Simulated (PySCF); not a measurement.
**C4H11BGeO: density, localisation and related maps**

```xyz
18

B    -1.2971    1.8602    0.6190
C    -1.6774    0.8648   -0.4934
C    -1.1166   -0.3303   -0.7162
C     0.0179   -0.9017    0.0848
C     0.0868   -2.4179   -0.0526
O     1.2506   -0.3656   -0.3907
Ge    2.0096    1.1160    0.1044
H    -0.8651    1.4981    1.6473
H    -1.4807    3.0033    0.4473
H    -2.4333    1.1697   -1.2120
H    -1.4094   -0.9305   -1.5706
H    -0.1169   -0.6377    1.1419
H     0.2732   -2.6855   -1.0900
H     0.8996   -2.8079    0.5547
H    -0.8494   -2.8635    0.2743
H     3.2635    1.0251   -0.6960
H     2.2639    1.0963    1.5880
H     1.1721    2.3133   -0.2517
```

Geometry: GFN2-xTB.

Theory: PySCF, B3LYP/def2-SVPD, SCF density, gas phase.

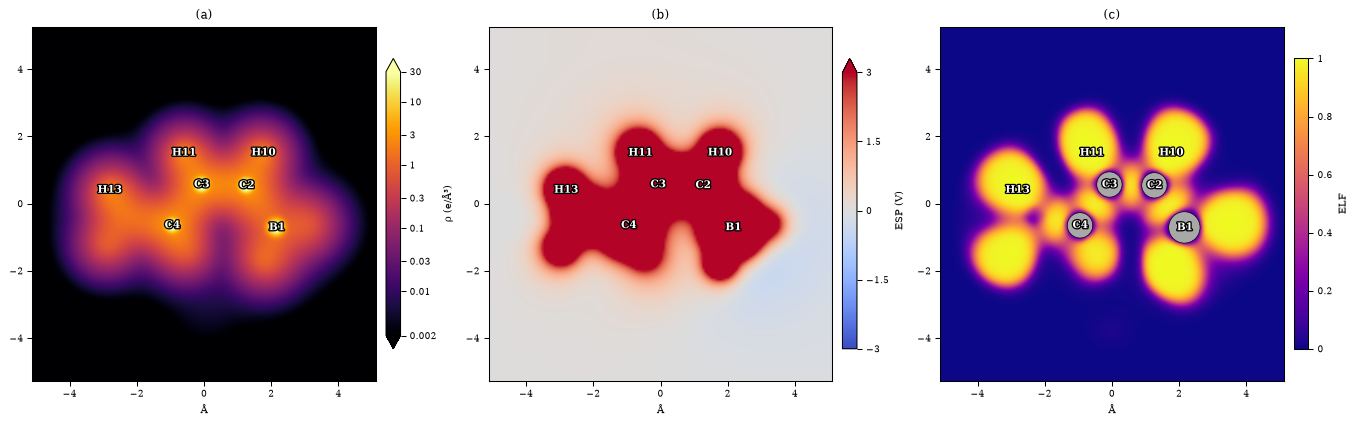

Figure 1. (a) total electron density; (b) molecular electrostatic potential; (c) electron localisation function on the plane of atoms C2, C3 and H11. Grey discs cover the atomic cores in the ELF map.

### Interpret the plot.

The plane passes through B, C and H nuclei. C–C (1.34 Å): ρ is about 2.3 e/Å³ halfway; the ELF peaks at about 0.95 between the atoms; a multiple bond. C–B (1.54 Å): ρ is about 1.5 e/Å³ halfway; the ELF peaks at about 1 between the atoms (a covalent bond). C–H (1.08 Å): ρ is about 2 e/Å³ halfway; the ELF climbs to about 1 towards the hydrogen, as it does in any bond to H; an ordinary covalent bond to hydrogen. C–C (1.50 Å): ρ at the midpoint is about 1.8 e/Å³; the ELF peaks at about 0.95 between the atoms (a covalent bond). In this plane, outside the dense part of the molecule, the potential is most negative (−0.4 V) near H9, which lies off the plane.

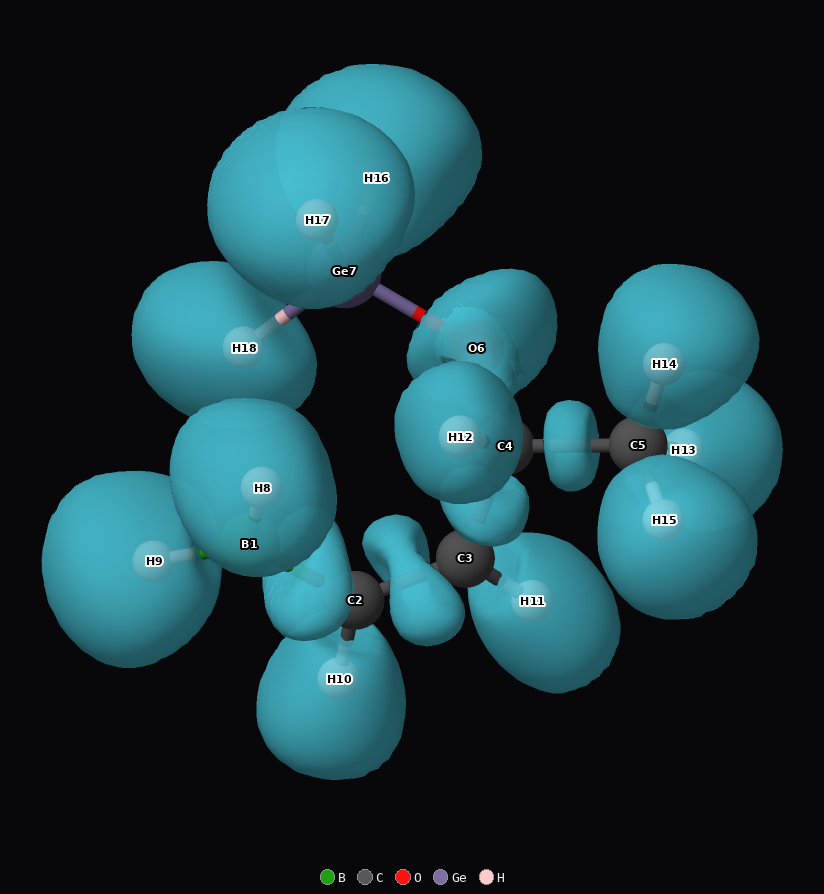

Figure 2. Isosurface of the ELF at 0.75 (cyan), seen across its widest extent. Core shells and regions of very low density are left out.

### Identify the bonds, lone pairs and shells in this picture.

The ELF exceeds this value in one region between bonded B–C atoms (shared pairs), three regions between bonded C–C atoms (shared pairs), eleven regions around hydrogen nuclei and one region on O in which the atom's valence shell and bonds are merged.


 C–O (1.43 Å): the ELF peaks at about 0.90 between the atoms: a polar covalent bond.

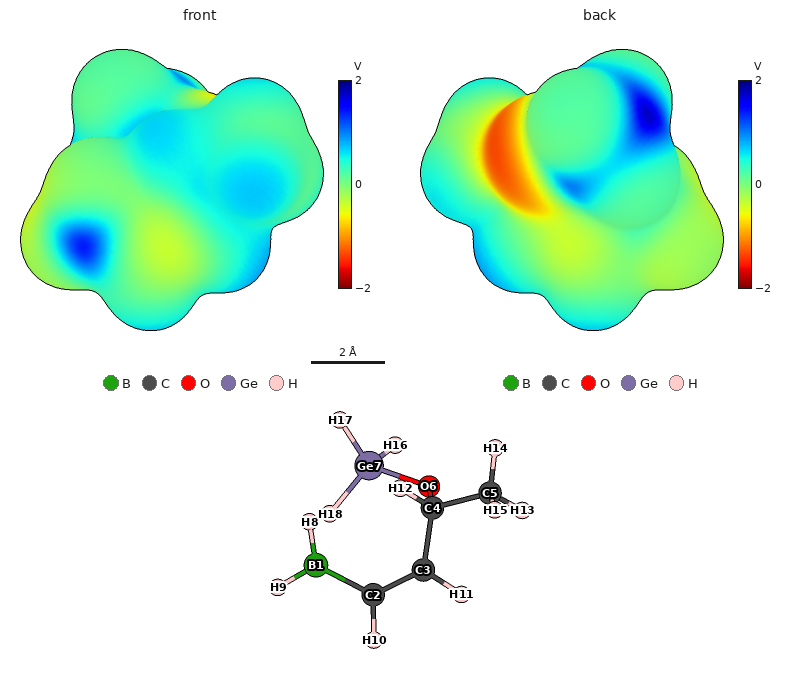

Figure 3. The molecular electrostatic potential painted on the density surface at 0.002 e/bohr³, seen from the front and from behind; the colour scale runs from red (negative) to blue (positive). The bare structure is drawn below in the same view.

### Which sites attract a positive test charge, and which a negative one?

A positive charge is drawn to the negative regions and a negative charge to the positive ones. The most negative region (about −1.3 V, or −30 kcal/mol for a unit charge) lies over O6, the most positive (about +1.6 V, or +37 kcal/mol for a unit charge) over Ge7. O6 is a likely acceptor of a hydrogen bond.

### What dipole moment does the calculation give?

Its dipole moment is 0.51 D.

Time and hardware: the TDDFT B3LYP/def2-SVPD run behind this (18 atoms in its input) took 2.1 min on one thread of Arm Neoverse N1, with a peak memory of 0.97 GiB. The host was shared with other jobs.
